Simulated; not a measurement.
## Electronic structure of C2H3F2NSi (SMILES N=C1C(F)[SiH]1F) in real space

```yaml
atoms:
  - { symbol: N, position_ang: [-1.7637, -0.5051, 0.7883] }
  - { symbol: C, position_ang: [-0.5596, -0.2493, 0.5264] }
  - { symbol: C, position_ang: [0.4831, -0.6235, -0.4805] }
  - { symbol: F, position_ang: [0.1767, -1.1953, -1.6777] }
  - { symbol: Si, position_ang: [0.5992, 1.1390, 0.1595] }
  - { symbol: F, position_ang: [1.9119, 1.5612, 0.9491] }
  - { symbol: H, position_ang: [-2.0959, -1.3069, 0.2420] }
  - { symbol: H, position_ang: [1.2873, -1.1737, 0.0295] }
  - { symbol: H, position_ang: [0.0494, 2.3073, -0.5538] }
```

Geometry: PBE0-D4/def2-TZVP.

All numbers below come from RKS PBE0-D4/def2-TZVPP.

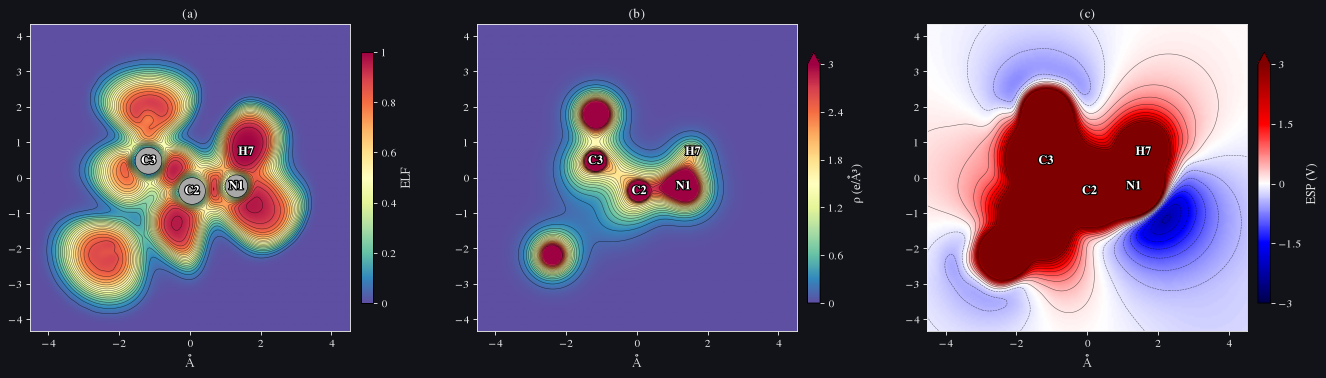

Figure 1. (a) ELF; (b) electron density; (c) electrostatic potential on the plane of atoms N1, C2 and C3. Grey discs cover the atomic cores in the ELF map.

> What do the fields say about this system?

The plane passes through N, C and H nuclei.
C–N (1.26 Å): the density is about 2.9 e/Å³ at the midpoint; the ELF peaks at about 0.90 between the atoms: a multiple bond.
C–C (1.50 Å): ρ is about 1.8 e/Å³ halfway; the ELF peaks at about 0.90 between the atoms; a shared electron pair.
N–H (1.03 Å): ρ at the midpoint is about 2.9 e/Å³; the ELF climbs to about 1 towards the hydrogen, as it does in any bond to H (an ordinary covalent bond to hydrogen).
The ELF also peaks beside F6, N1 and F4, away from the bonds: lone-pair regions.
In this plane, outside the dense part of the molecule, the potential is most negative (−2.2 V) near N1.

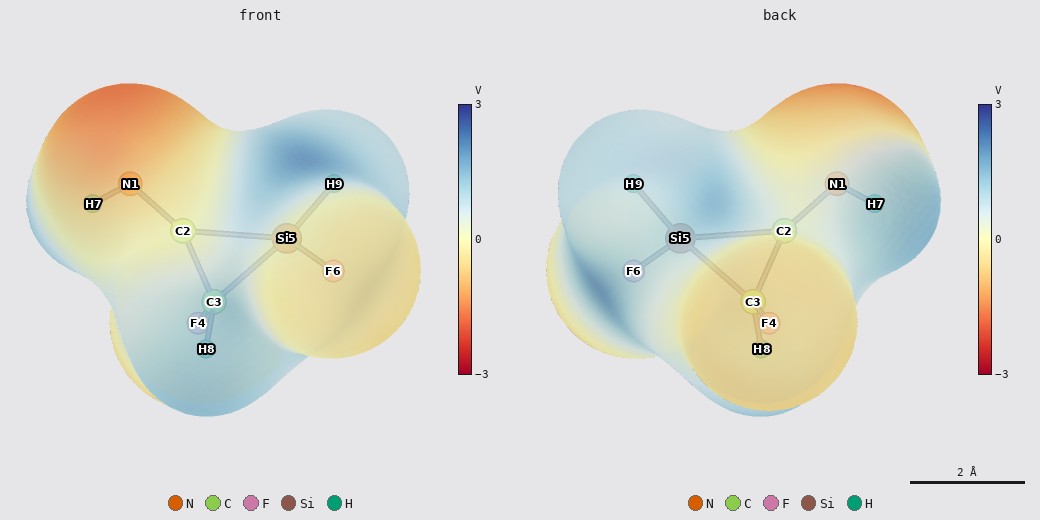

Figure 2. The molecular electrostatic potential painted on the density surface at 0.002 e/bohr³, seen from the front and from behind; the colour scale runs from red (negative) to blue (positive).

> Which sites attract a positive test charge, and which a negative one?

A positive charge is drawn to the negative regions and a negative charge to the positive ones. The most negative region (about −1.6 V, or −37 kcal/mol for a unit charge) lies over N1, the most positive (about +2.0 V, or +46 kcal/mol for a unit charge) over Si5. N1 is a likely acceptor of a hydrogen bond.

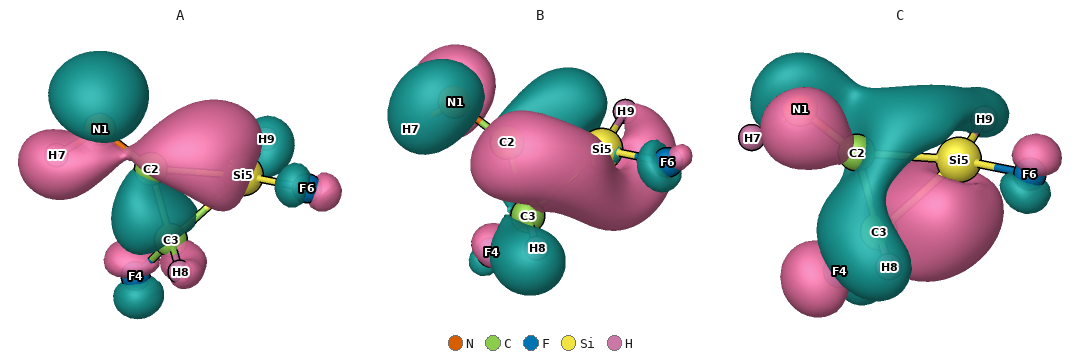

Figure 3. Three frontier orbitals at ±0.1 Å⁻³ᐟ² (teal and pink are the two phases), in no order.

> Order the three orbitals by energy and name them.

C is the HOMO−1 (−8.18 eV). It lies mainly on C3 (about 30 %), Si5 (about 20 %), F4 (about 15 %), N1 (about 15 %) and C2 (about 10 %). A is the HOMO (−7.32 eV). Its weight (Hirshfeld) is mainly on N1 (about 40 %), C2 (about 20 %), Si5 (about 15 %), C3 (about 10 %) and H7 (about 5 %). B is the LUMO (−1.83 eV). Its weight (Hirshfeld) is mainly on N1 (about 30 %), Si5 (about 25 %), C2 (about 25 %) and C3 (about 10 %).

> What is the HOMO–LUMO gap?

5.49 eV between the orbital energies.

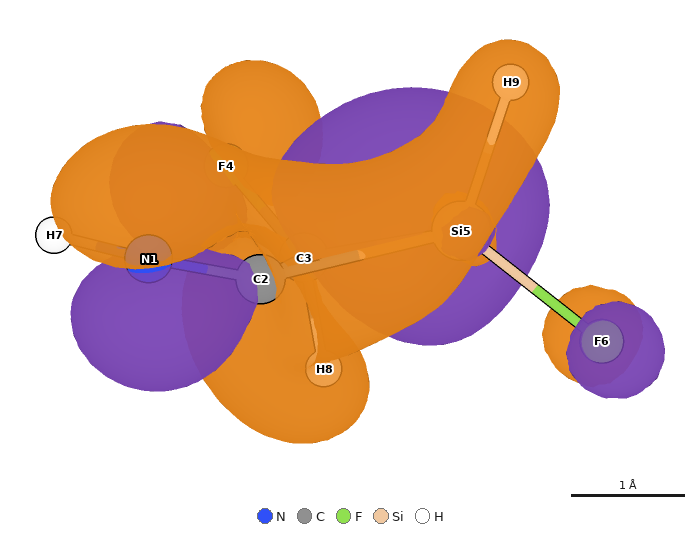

Figure 4. The HOMO−1 at ±0.1 Å⁻³ᐟ² (orange and purple are the two phases), seen from one side.

> Where does this orbital lie, and at what energy?

It lies mainly on C3 (about 30 %), Si5 (about 20 %), F4 (about 15 %), N1 (about 15 %) and C2 (about 10 %). Its energy is −8.18 eV.

Run time: a run of the PBE0-D4/def2-TZVPP single point behind this (9 atoms in its input) took 1.6 s on 4 threads of Intel Xeon 6975P-C. The command was `dft run in.yaml --threads 4 --pin off --events-out ev --progress --plain --max-ram 10444MiB`. The host was shared with other jobs. The program was a development build.
